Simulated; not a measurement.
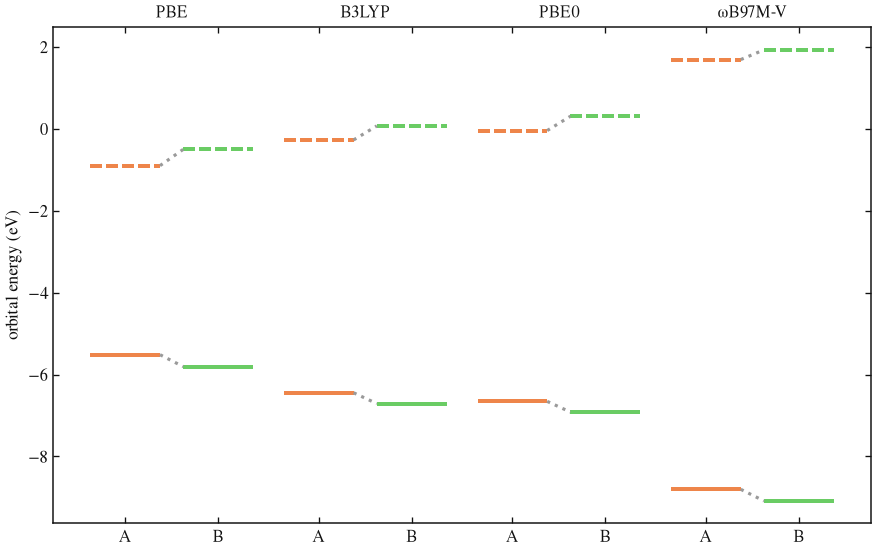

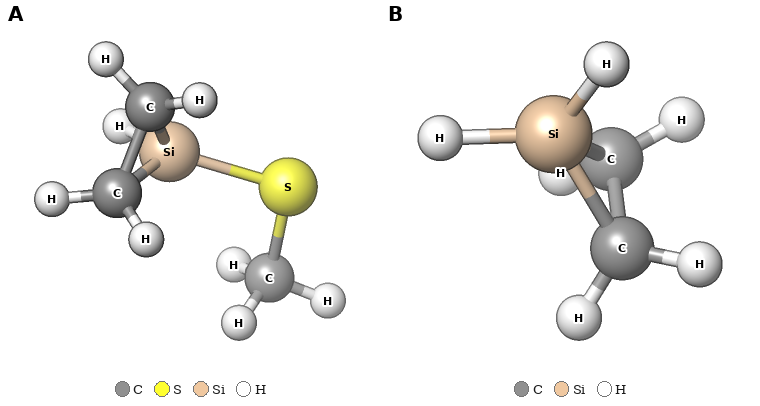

One change: A, C₃H₈SSi (SMILES CS[SiH]1CC1), becomes B, C₂H₆Si (SMILES C1C[SiH2]1). CH₃S (bound through S) on Si is replaced by H. HOMO (solid) and LUMO (dashed) computed in def2-TZVPP at PBE0-D4/def2-TZVP geometries, both minima by their frequencies, gas phase. Empty levels above zero depend strongly on the basis.

Q: What does the change do to HOMO and LUMO?

A: PBE: the HOMO falls by 0.29 eV, the LUMO rises by 0.40 eV, and the separation goes from 4.62 to 5.30 eV. B3LYP: the HOMO falls by 0.26 eV, the LUMO rises by 0.34 eV, and the separation goes from 6.17 to 6.78 eV. PBE0: the HOMO falls by 0.26 eV, the LUMO rises by 0.35 eV, and the separation goes from 6.61 to 7.22 eV. ωB97M-V: the HOMO falls by 0.28 eV, the LUMO rises by 0.24 eV, and the separation goes from 10.49 to 11.01 eV.

Q: Do the functionals agree on the effect?

A: They agree on the direction for both levels; the HOMO shift lies between −0.29 and −0.26 eV and the LUMO shift between 0.24 and 0.40 eV, while the separations themselves differ by up to 5.9 eV between functionals.

Known limits of this run: one conformer of each flexible molecule.
